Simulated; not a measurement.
## Molecular dynamics, with input and output: C₂H₁₀BN (part 1 of 6)

System: C₂H₁₀BN.
Method: RKS B3LYP-D4/def2-SVP.

It belongs to a series of runs on one base structure; here: dynamics from the highest image of the converged band. Figures and captions count atoms from 1; the log counts them from 0 in places.

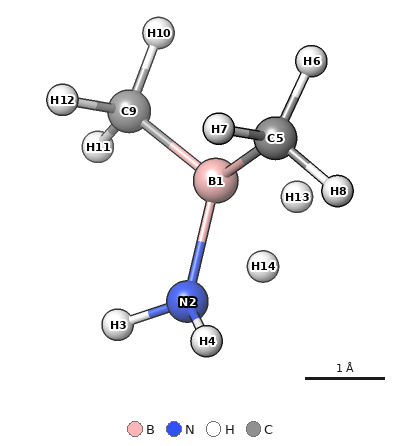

The input geometry (ball-and-stick view, seen at a tilt; atoms are numbered from 1 in the order of the input).

**Input**
```yaml
crystal:
  periodic: [false, false, false]
  atoms:
    - { symbol: B, position_ang: [0.008597, -0.361304, 0.099078] }
    - { symbol: "N", position_ang: [0.024946, 0.089375, 1.625659] }
    - { symbol: H, position_ang: [-0.81605, 0.514848, 2.005184] }
    - { symbol: H, position_ang: [0.871412, 0.520662, 1.985902] }
    - { symbol: C, position_ang: [1.385139, -0.10308, -0.661758] }
    - { symbol: H, position_ang: [1.437365, -0.643368, -1.621336] }
    - { symbol: H, position_ang: [1.475613, 0.975222, -0.89251] }
    - { symbol: H, position_ang: [2.275847, -0.385978, -0.074298] }
    - { symbol: C, position_ang: [-1.385327, -0.108578, -0.631426] }
    - { symbol: H, position_ang: [-1.456619, -0.649534, -1.589414] }
    - { symbol: H, position_ang: [-2.261813, -0.394563, -0.02441] }
    - { symbol: H, position_ang: [-1.48489, 0.96925, -0.860518] }
    - { symbol: H, position_ang: [0.015354, -1.782692, 0.433051] }
    - { symbol: H, position_ang: [0.024024, -1.215759, 1.285698] }
basis:
  gaussian: { orbitals: def2-SVP }
hamiltonian:
  xc: b3lyp
  dispersion: d4
md:
  timestep: 0.5
  n_steps: 200
  ensemble: nve
  temperature: 100.0
  initial_velocities: maxwell_boltzmann
  seed: 5559
```

Command:
```bash
dft run input.yaml --threads 2 --pin off --max-ram 3072MiB --backend cpu --events-out ev --progress --plain --runs-dir out
```

**Output**
```
Engine: dft, aarch64-unknown-linux-gnu
Functional definition: B3LYP
  parameter a0 = 0.2
  parameter ax = 0.72
  parameter ac = 0.81
  exchange = (1 - a0 - ax)*slater_x + ax*b88_x + a0*exact_x
  correlation = (1 - ac)*vwn_rpa_c + ac*lyp_c
1207 factors; integrals over basis functions are off by at most 4.4e-4 eV
mean field evaluation 1: about -4387.1735 eV, gradient 7.4e1 eV
mean field evaluation 2: about -4377.3840 eV, gradient 9.5e1 eV
mean field evaluation 4: about -4399.8242 eV, gradient 5.0e0 eV
mean field evaluation 8: about -4399.9014 eV, gradient 2.1e-2 eV
mean field -4399.90136968 eV, -161.6933929755 hartree, gradient 3.3e-5 eV, S^2 0.000000; 0 other end points of the search recorded, 0 dependent functions left out
the calculation of the forces begins
reference -4399.90161128 eV, -161.6934018541 hartree; 17, 17 occupied and 89, 89 virtual orbitals, 1207 factors
md step     0: t =     0.00 fs  T =   100.0 K  F+E_penalty+E_count = -4400.27124816 eV  E_kin = 0.155112 eV  conserved = -4400.11613616 eV  (23 SCF iters)
these checks for a lower state are left out or cut short: starts, cluster_reference, orbital_swaps, neighbouring_geometries, increment
1207 factors; integrals over basis functions are off by at most 4.4e-4 eV
mean field evaluation 16: about -4399.8745 eV, gradient 1.1e-3 eV
mean field -4399.89614152 eV, -161.6932008441 hartree, gradient 9.3e-6 eV, S^2 0.000000; 0 other end points of the search recorded, 0 dependent functions left out
the calculation of the forces begins
reference -4399.89638328 eV, -161.6932097288 hartree; 17, 17 occupied and 89, 89 virtual orbitals, 1207 factors
md step     1: t =     0.50 fs  T =    97.1 K  F+E_penalty+E_count = -4400.26662023 eV  E_kin = 0.150580 eV  conserved = -4400.11604037 eV  (29 SCF iters, 3 dispersion substeps)
[... from here on the SCF iterations and repeated set-up lines of each step are left out, up to the last step ...]
md step     2: t =     1.00 fs  T =    89.1 K  F+E_penalty+E_count = -4400.25407015 eV  E_kin = 0.138234 eV  conserved = -4400.11583649 eV  (29 SCF iters, 3 dispersion substeps)
md step     3: t =     1.50 fs  T =    78.1 K  F+E_penalty+E_count = -4400.23671706 eV  E_kin = 0.121124 eV  conserved = -4400.11559298 eV  (22 SCF iters, 3 dispersion substeps)
md step     4: t =     2.00 fs  T =    66.4 K  F+E_penalty+E_count = -4400.21834808 eV  E_kin = 0.102971 eV  conserved = -4400.11537705 eV  (22 SCF iters, 3 dispersion substeps)
md step     5: t =     2.50 fs  T =    56.2 K  F+E_penalty+E_count = -4400.20234978 eV  E_kin = 0.087111 eV  conserved = -4400.11523913 eV  (22 SCF iters, 3 dispersion substeps)
md step     6: t =     3.00 fs  T =    48.8 K  F+E_penalty+E_count = -4400.19089867 eV  E_kin = 0.075695 eV  conserved = -4400.11520410 eV  (22 SCF iters, 3 dispersion substeps)
md step     7: t =     3.50 fs  T =    44.7 K  F+E_penalty+E_count = -4400.18455442 eV  E_kin = 0.069285 eV  conserved = -4400.11526951 eV  (22 SCF iters, 3 dispersion substeps)
md step     8: t =     4.00 fs  T =    43.1 K  F+E_penalty+E_count = -4400.18229655 eV  E_kin = 0.066889 eV  conserved = -4400.11540750 eV  (22 SCF iters, 3 dispersion substeps)
md step     9: t =     4.50 fs  T =    42.8 K  F+E_penalty+E_count = -4400.18197364 eV  E_kin = 0.066403 eV  conserved = -4400.11557060 eV  (23 SCF iters, 3 dispersion substeps)
md step    10: t =     5.00 fs  T =    42.1 K  F+E_penalty+E_count = -4400.18106525 eV  E_kin = 0.065363 eV  conserved = -4400.11570210 eV  (23 SCF iters, 3 dispersion substeps)
md step    11: t =     5.50 fs  T =    39.9 K  F+E_penalty+E_count = -4400.17758176 eV  E_kin = 0.061831 eV  conserved = -4400.11575115 eV  (23 SCF iters, 3 dispersion substeps)
md step    12: t =     6.00 fs  T =    35.6 K  F+E_penalty+E_count = -4400.17085516 eV  E_kin = 0.055165 eV  conserved = -4400.11569055 eV  (23 SCF iters, 3 dispersion substeps)
md step    13: t =     6.50 fs  T =    29.9 K  F+E_penalty+E_count = -4400.16194043 eV  E_kin = 0.046409 eV  conserved = -4400.11553184 eV  (23 SCF iters, 3 dispersion substeps)
md step    14: t =     7.00 fs  T =    24.5 K  F+E_penalty+E_count = -4400.15340314 eV  E_kin = 0.038074 eV  conserved = -4400.11532901 eV  (22 SCF iters, 3 dispersion substeps)
md step    15: t =     7.50 fs  T =    21.5 K  F+E_penalty+E_count = -4400.14845253 eV  E_kin = 0.033288 eV  conserved = -4400.11516449 eV  (22 SCF iters, 3 dispersion substeps)
md step    16: t =     8.00 fs  T =    22.3 K  F+E_penalty+E_count = -4400.14966106 eV  E_kin = 0.034546 eV  conserved = -4400.11511516 eV  (22 SCF iters, 3 dispersion substeps)
md step    17: t =     8.50 fs  T =    27.4 K  F+E_penalty+E_count = -4400.15778901 eV  E_kin = 0.042575 eV  conserved = -4400.11521396 eV  (22 SCF iters, 3 dispersion substeps)
md step    18: t =     9.00 fs  T =    36.0 K  F+E_penalty+E_count = -4400.17129548 eV  E_kin = 0.055867 eV  conserved = -4400.11542875 eV  (22 SCF iters, 3 dispersion substeps)
md step    19: t =     9.50 fs  T =    45.9 K  F+E_penalty+E_count = -4400.18683793 eV  E_kin = 0.071161 eV  conserved = -4400.11567677 eV  (25 SCF iters, 3 dispersion substeps)
md step    20: t =    10.00 fs  T =    54.6 K  F+E_penalty+E_count = -4400.20053765 eV  E_kin = 0.084671 eV  conserved = -4400.11586686 eV  (22 SCF iters, 3 dispersion substeps)
md step    21: t =    10.50 fs  T =    60.2 K  F+E_penalty+E_count = -4400.20937805 eV  E_kin = 0.093436 eV  conserved = -4400.11594215 eV  (29 SCF iters, 3 dispersion substeps)
md step    22: t =    11.00 fs  T =    62.0 K  F+E_penalty+E_count = -4400.21209891 eV  E_kin = 0.096202 eV  conserved = -4400.11589728 eV  (29 SCF iters, 3 dispersion substeps)
md step    23: t =    11.50 fs  T =    60.3 K  F+E_penalty+E_count = -4400.20930862 eV  E_kin = 0.093540 eV  conserved = -4400.11576864 eV  (22 SCF iters, 3 dispersion substeps)
md step    24: t =    12.00 fs  T =    56.3 K  F+E_penalty+E_count = -4400.20294568 eV  E_kin = 0.087335 eV  conserved = -4400.11561067 eV  (22 SCF iters, 3 dispersion substeps)
md step    25: t =    12.50 fs  T =    51.6 K  F+E_penalty+E_count = -4400.19544283 eV  E_kin = 0.079970 eV  conserved = -4400.11547304 eV  (22 SCF iters, 3 dispersion substeps)
md step    26: t =    13.00 fs  T =    47.4 K  F+E_penalty+E_count = -4400.18894703 eV  E_kin = 0.073560 eV  conserved = -4400.11538684 eV  (22 SCF iters, 3 dispersion substeps)
md step    27: t =    13.50 fs  T =    44.8 K  F+E_penalty+E_count = -4400.18482171 eV  E_kin = 0.069462 eV  conserved = -4400.11536016 eV  (22 SCF iters, 3 dispersion substeps)
md step    28: t =    14.00 fs  T =    43.9 K  F+E_penalty+E_count = -4400.18350565 eV  E_kin = 0.068123 eV  conserved = -4400.11538242 eV  (22 SCF iters, 3 dispersion substeps)
md step    29: t =    14.50 fs  T =    44.6 K  F+E_penalty+E_count = -4400.18466925 eV  E_kin = 0.069236 eV  conserved = -4400.11543319 eV  (22 SCF iters, 3 dispersion substeps)
md step    30: t =    15.00 fs  T =    46.4 K  F+E_penalty+E_count = -4400.18752623 eV  E_kin = 0.072033 eV  conserved = -4400.11549328 eV  (23 SCF iters, 3 dispersion substeps)
md step    31: t =    15.50 fs  T =    48.7 K  F+E_penalty+E_count = -4400.19113902 eV  E_kin = 0.075588 eV  conserved = -4400.11555053 eV  (23 SCF iters, 3 dispersion substeps)
md step    32: t =    16.00 fs  T =    51.0 K  F+E_penalty+E_count = -4400.19462737 eV  E_kin = 0.079030 eV  conserved = -4400.11559689 eV  (23 SCF iters, 3 dispersion substeps)
md step    33: t =    16.50 fs  T =    52.7 K  F+E_penalty+E_count = -4400.19731369 eV  E_kin = 0.081693 eV  conserved = -4400.11562058 eV  (23 SCF iters, 3 dispersion substeps)
md step    34: t =    17.00 fs  T =    53.7 K  F+E_penalty+E_count = -4400.19891559 eV  E_kin = 0.083313 eV  conserved = -4400.11560255 eV  (23 SCF iters, 3 dispersion substeps)
md step    35: t =    17.50 fs  T =    54.3 K  F+E_penalty+E_count = -4400.19982603 eV  E_kin = 0.084300 eV  conserved = -4400.11552624 eV  (23 SCF iters, 3 dispersion substeps)
md step    36: t =    18.00 fs  T =    55.4 K  F+E_penalty+E_count = -4400.20132393 eV  E_kin = 0.085924 eV  conserved = -4400.11539966 eV  (23 SCF iters, 3 dispersion substeps)
md step    37: t =    18.50 fs  T =    58.1 K  F+E_penalty+E_count = -4400.20541430 eV  E_kin = 0.090148 eV  conserved = -4400.11526612 eV  (23 SCF iters, 3 dispersion substeps)
md step    38: t =    19.00 fs  T =    63.8 K  F+E_penalty+E_count = -4400.21415148 eV  E_kin = 0.098963 eV  conserved = -4400.11518858 eV  (24 SCF iters, 3 dispersion substeps)
md step    39: t =    19.50 fs  T =    73.2 K  F+E_penalty+E_count = -4400.22869459 eV  E_kin = 0.113484 eV  conserved = -4400.11521082 eV  (29 SCF iters, 3 dispersion substeps)
md step    40: t =    20.00 fs  T =    86.0 K  F+E_penalty+E_count = -4400.24866159 eV  E_kin = 0.133335 eV  conserved = -4400.11532707 eV  (28 SCF iters, 3 dispersion substeps)
md step    41: t =    20.50 fs  T =   101.1 K  F+E_penalty+E_count = -4400.27222878 eV  E_kin = 0.156743 eV  conserved = -4400.11548539 eV  (25 SCF iters, 3 dispersion substeps)
md step    42: t =    21.00 fs  T =   116.9 K  F+E_penalty+E_count = -4400.29693671 eV  E_kin = 0.181316 eV  conserved = -4400.11562063 eV  (28 SCF iters, 3 dispersion substeps)
md step    43: t =    21.50 fs  T =   132.2 K  F+E_penalty+E_count = -4400.32072397 eV  E_kin = 0.205035 eV  conserved = -4400.11568848 eV  (27 SCF iters, 3 dispersion substeps)
md step    44: t =    22.00 fs  T =   146.3 K  F+E_penalty+E_count = -4400.34264789 eV  E_kin = 0.226967 eV  conserved = -4400.11568082 eV  (27 SCF iters, 3 dispersion substeps)
md step    45: t =    22.50 fs  T =   159.5 K  F+E_penalty+E_count = -4400.36301254 eV  E_kin = 0.247394 eV  conserved = -4400.11561820 eV  (27 SCF iters, 3 dispersion substeps)
md step    46: t =    23.00 fs  T =   172.4 K  F+E_penalty+E_count = -4400.38299684 eV  E_kin = 0.267466 eV  conserved = -4400.11553126 eV  (28 SCF iters, 3 dispersion substeps)
md step    47: t =    23.50 fs  T =   186.1 K  F+E_penalty+E_count = -4400.40413396 eV  E_kin = 0.288693 eV  conserved = -4400.11544111 eV  (28 SCF iters, 3 dispersion substeps)
md step    48: t =    24.00 fs  T =   201.6 K  F+E_penalty+E_count = -4400.42800150 eV  E_kin = 0.312649 eV  conserved = -4400.11535277 eV  (28 SCF iters, 3 dispersion substeps)
md step    49: t =    24.50 fs  T =   219.8 K  F+E_penalty+E_count = -4400.45620360 eV  E_kin = 0.340941 eV  conserved = -4400.11526291 eV  (28 SCF iters, 3 dispersion substeps)
md step    50: t =    25.00 fs  T =   241.9 K  F+E_penalty+E_count = -4400.49044019 eV  E_kin = 0.375265 eV  conserved = -4400.11517509 eV  (28 SCF iters, 3 dispersion substeps)
md step    51: t =    25.50 fs  T =   269.0 K  F+E_penalty+E_count = -4400.53239992 eV  E_kin = 0.417286 eV  conserved = -4400.11511353 eV  (28 SCF iters, 3 dispersion substeps)
md step    52: t =    26.00 fs  T =   301.8 K  F+E_penalty+E_count = -4400.58331319 eV  E_kin = 0.468189 eV  conserved = -4400.11512378 eV  (28 SCF iters, 3 dispersion substeps)
md step    53: t =    26.50 fs  T =   340.4 K  F+E_penalty+E_count = -4400.64321231 eV  E_kin = 0.527963 eV  conserved = -4400.11524920 eV  (28 SCF iters, 3 dispersion substeps)
md step    54: t =    27.00 fs  T =   383.5 K  F+E_penalty+E_count = -4400.71029212 eV  E_kin = 0.594806 eV  conserved = -4400.11548651 eV  (28 SCF iters, 3 dispersion substeps)
md step    55: t =    27.50 fs  T =   428.9 K  F+E_penalty+E_count = -4400.78101949 eV  E_kin = 0.665261 eV  conserved = -4400.11575863 eV  (28 SCF iters, 3 dispersion substeps)
md step    56: t =    28.00 fs  T =   474.1 K  F+E_penalty+E_count = -4400.85135068 eV  E_kin = 0.735407 eV  conserved = -4400.11594409 eV  (28 SCF iters, 3 dispersion substeps)
md step    57: t =    28.50 fs  T =   517.4 K  F+E_penalty+E_count = -4400.91857338 eV  E_kin = 0.802617 eV  conserved = -4400.11595677 eV  (28 SCF iters, 3 dispersion substeps)
md step    58: t =    29.00 fs  T =   558.8 K  F+E_penalty+E_count = -4400.98260116 eV  E_kin = 0.866791 eV  conserved = -4400.11580973 eV  (28 SCF iters, 3 dispersion substeps)
md step    59: t =    29.50 fs  T =   599.7 K  F+E_penalty+E_count = -4401.04577011 eV  E_kin = 0.930157 eV  conserved = -4400.11561325 eV  (26 SCF iters, 3 dispersion substeps)
md step    60: t =    30.00 fs  T =   641.9 K  F+E_penalty+E_count = -4401.11116749 eV  E_kin = 0.995657 eV  conserved = -4400.11551054 eV  (28 SCF iters, 3 dispersion substeps)
md step    61: t =    30.50 fs  T =   686.5 K  F+E_penalty+E_count = -4401.18046739 eV  E_kin = 1.064868 eV  conserved = -4400.11559901 eV  (27 SCF iters, 3 dispersion substeps)
md step    62: t =    31.00 fs  T =   732.7 K  F+E_penalty+E_count = -4401.25245925 eV  E_kin = 1.136573 eV  conserved = -4400.11588587 eV  (28 SCF iters, 3 dispersion substeps)
md step    63: t =    31.50 fs  T =   777.9 K  F+E_penalty+E_count = -4401.32292184 eV  E_kin = 1.206631 eV  conserved = -4400.11629049 eV  (28 SCF iters, 3 dispersion substeps)
md step    64: t =    32.00 fs  T =   818.2 K  F+E_penalty+E_count = -4401.38581804 eV  E_kin = 1.269142 eV  conserved = -4400.11667596 eV  (28 SCF iters, 3 dispersion substeps)
md step    65: t =    32.50 fs  T =   850.0 K  F+E_penalty+E_count = -4401.43538551 eV  E_kin = 1.318492 eV  conserved = -4400.11689315 eV  (28 SCF iters, 3 dispersion substeps)
md step    66: t =    33.00 fs  T =   871.4 K  F+E_penalty+E_count = -4401.46844224 eV  E_kin = 1.351602 eV  conserved = -4400.11684035 eV  (28 SCF iters, 3 dispersion substeps)
md step    67: t =    33.50 fs  T =   882.9 K  F+E_penalty+E_count = -4401.48594702 eV  E_kin = 1.369421 eV  conserved = -4400.11652597 eV  (29 SCF iters, 3 dispersion substeps)
md step    68: t =    34.00 fs  T =   887.6 K  F+E_penalty+E_count = -4401.49283008 eV  E_kin = 1.376738 eV  conserved = -4400.11609175 eV  (29 SCF iters, 3 dispersion substeps)
md step    69: t =    34.50 fs  T =   889.7 K  F+E_penalty+E_count = -4401.49582021 eV  E_kin = 1.380084 eV  conserved = -4400.11573596 eV  (28 SCF iters, 3 dispersion substeps)
md step    70: t =    35.00 fs  T =   892.8 K  F+E_penalty+E_count = -4401.50045973 eV  E_kin = 1.384885 eV  conserved = -4400.11557505 eV  (28 SCF iters, 3 dispersion substeps)
md step    71: t =    35.50 fs  T =   898.6 K  F+E_penalty+E_count = -4401.50934470 eV  E_kin = 1.393771 eV  conserved = -4400.11557371 eV  (29 SCF iters, 3 dispersion substeps)
md step    72: t =    36.00 fs  T =   907.1 K  F+E_penalty+E_count = -4401.52259365 eV  E_kin = 1.406977 eV  conserved = -4400.11561637 eV  (28 SCF iters, 3 dispersion substeps)
md step    73: t =    36.50 fs  T =   918.0 K  F+E_penalty+E_count = -4401.53954043 eV  E_kin = 1.423913 eV  conserved = -4400.11562699 eV  (29 SCF iters, 3 dispersion substeps)
md step    74: t =    37.00 fs  T =   931.2 K  F+E_penalty+E_count = -4401.55994393 eV  E_kin = 1.444342 eV  conserved = -4400.11560199 eV  (28 SCF iters, 3 dispersion substeps)
md step    75: t =    37.50 fs  T =   946.7 K  F+E_penalty+E_count = -4401.58409837 eV  E_kin = 1.468519 eV  conserved = -4400.11557887 eV  (29 SCF iters, 3 dispersion substeps)
md step    76: t =    38.00 fs  T =   964.9 K  F+E_penalty+E_count = -4401.61228185 eV  E_kin = 1.496688 eV  conserved = -4400.11559381 eV  (29 SCF iters, 3 dispersion substeps)
md step    77: t =    38.50 fs  T =   985.5 K  F+E_penalty+E_count = -4401.64422090 eV  E_kin = 1.528565 eV  conserved = -4400.11565570 eV  (29 SCF iters, 3 dispersion substeps)
md step    78: t =    39.00 fs  T =  1007.8 K  F+E_penalty+E_count = -4401.67894832 eV  E_kin = 1.563199 eV  conserved = -4400.11574913 eV  (25 SCF iters, 3 dispersion substeps)
md step    79: t =    39.50 fs  T =  1031.0 K  F+E_penalty+E_count = -4401.71498359 eV  E_kin = 1.599131 eV  conserved = -4400.11585295 eV  (29 SCF iters, 3 dispersion substeps)
md step    80: t =    40.00 fs  T =  1053.9 K  F+E_penalty+E_count = -4401.75064589 eV  E_kin = 1.634706 eV  conserved = -4400.11594003 eV  (28 SCF iters, 3 dispersion substeps)
md step    81: t =    40.50 fs  T =  1075.7 K  F+E_penalty+E_count = -4401.78448124 eV  E_kin = 1.668498 eV  conserved = -4400.11598353 eV  (29 SCF iters, 3 dispersion substeps)
md step    82: t =    41.00 fs  T =  1095.8 K  F+E_penalty+E_count = -4401.81565475 eV  E_kin = 1.699666 eV  conserved = -4400.11598853 eV  (29 SCF iters, 3 dispersion substeps)
md step    83: t =    41.50 fs  T =  1113.9 K  F+E_penalty+E_count = -4401.84385579 eV  E_kin = 1.727846 eV  conserved = -4400.11601010 eV  (29 SCF iters, 3 dispersion substeps)
md step    84: t =    42.00 fs  T =  1129.7 K  F+E_penalty+E_count = -4401.86847051 eV  E_kin = 1.752354 eV  conserved = -4400.11611698 eV  (28 SCF iters, 3 dispersion substeps)
md step    85: t =    42.50 fs  T =  1141.9 K  F+E_penalty+E_count = -4401.88758523 eV  E_kin = 1.771275 eV  conserved = -4400.11631015 eV  (29 SCF iters, 3 dispersion substeps)
md step    86: t =    43.00 fs  T =  1148.5 K  F+E_penalty+E_count = -4401.89801408 eV  E_kin = 1.781529 eV  conserved = -4400.11648495 eV  (28 SCF iters, 3 dispersion substeps)
md step    87: t =    43.50 fs  T =  1147.8 K  F+E_penalty+E_count = -4401.89687781 eV  E_kin = 1.780372 eV  conserved = -4400.11650583 eV  (28 SCF iters, 3 dispersion substeps)
md step    88: t =    44.00 fs  T =  1139.4 K  F+E_penalty+E_count = -4401.88367105 eV  E_kin = 1.767356 eV  conserved = -4400.11631513 eV  (29 SCF iters, 3 dispersion substeps)
md step    89: t =    44.50 fs  T =  1125.1 K  F+E_penalty+E_count = -4401.86117518 eV  E_kin = 1.745201 eV  conserved = -4400.11597404 eV  (29 SCF iters, 3 dispersion substeps)
md step    90: t =    45.00 fs  T =  1108.2 K  F+E_penalty+E_count = -4401.83457502 eV  E_kin = 1.718965 eV  conserved = -4400.11560961 eV  (29 SCF iters, 3 dispersion substeps)
md step    91: t =    45.50 fs  T =  1092.2 K  F+E_penalty+E_count = -4401.80950968 eV  E_kin = 1.694168 eV  conserved = -4400.11534209 eV  (29 SCF iters, 3 dispersion substeps)
md step    92: t =    46.00 fs  T =  1079.8 K  F+E_penalty+E_count = -4401.79017868 eV  E_kin = 1.674938 eV  conserved = -4400.11524071 eV  (29 SCF iters, 3 dispersion substeps)
md step    93: t =    46.50 fs  T =  1072.1 K  F+E_penalty+E_count = -4401.77823944 eV  E_kin = 1.662929 eV  conserved = -4400.11531060 eV  (29 SCF iters, 3 dispersion substeps)
md step    94: t =    47.00 fs  T =  1068.4 K  F+E_penalty+E_count = -4401.77270411 eV  E_kin = 1.657204 eV  conserved = -4400.11549988 eV  (29 SCF iters, 3 dispersion substeps)
md step    95: t =    47.50 fs  T =  1067.0 K  F+E_penalty+E_count = -4401.77074741 eV  E_kin = 1.655036 eV  conserved = -4400.11571114 eV  (29 SCF iters, 3 dispersion substeps)
md step    96: t =    48.00 fs  T =  1065.9 K  F+E_penalty+E_count = -4401.76922397 eV  E_kin = 1.653389 eV  conserved = -4400.11583480 eV  (25 SCF iters, 3 dispersion substeps)
md step    97: t =    48.50 fs  T =  1064.1 K  F+E_penalty+E_count = -4401.76634805 eV  E_kin = 1.650541 eV  conserved = -4400.11580712 eV  (29 SCF iters, 3 dispersion substeps)
md step    98: t =    49.00 fs  T =  1061.8 K  F+E_penalty+E_count = -4401.76263241 eV  E_kin = 1.646969 eV  conserved = -4400.11566386 eV  (29 SCF iters, 3 dispersion substeps)
md step    99: t =    49.50 fs  T =  1060.4 K  F+E_penalty+E_count = -4401.76030503 eV  E_kin = 1.644773 eV  conserved = -4400.11553188 eV  (29 SCF iters, 3 dispersion substeps)
md step   100: t =    50.00 fs  T =  1061.1 K  F+E_penalty+E_count = -4401.76140267 eV  E_kin = 1.645876 eV  conserved = -4400.11552669 eV  (29 SCF iters, 3 dispersion substeps)
md step   101: t =    50.50 fs  T =  1064.0 K  F+E_penalty+E_count = -4401.76604701 eV  E_kin = 1.650395 eV  conserved = -4400.11565156 eV  (29 SCF iters, 3 dispersion substeps)
md step   102: t =    51.00 fs  T =  1068.0 K  F+E_penalty+E_count = -4401.77235927 eV  E_kin = 1.656547 eV  conserved = -4400.11581261 eV  (29 SCF iters, 3 dispersion substeps)
md step   103: t =    51.50 fs  T =  1071.4 K  F+E_penalty+E_count = -4401.77782888 eV  E_kin = 1.661908 eV  conserved = -4400.11592054 eV  (29 SCF iters, 3 dispersion substeps)
md step   104: t =    52.00 fs  T =  1073.2 K  F+E_penalty+E_count = -4401.78068892 eV  E_kin = 1.664735 eV  conserved = -4400.11595422 eV  (28 SCF iters, 3 dispersion substeps)
```

Cost: the B3LYP-D4/def2-SVP dynamics run behind this (14 atoms in its input) took 8.1 min on 2 threads of Arm Neoverse V1, with a peak memory of 0.22 GiB. The host was shared, so the time is rough. The program was a development build.
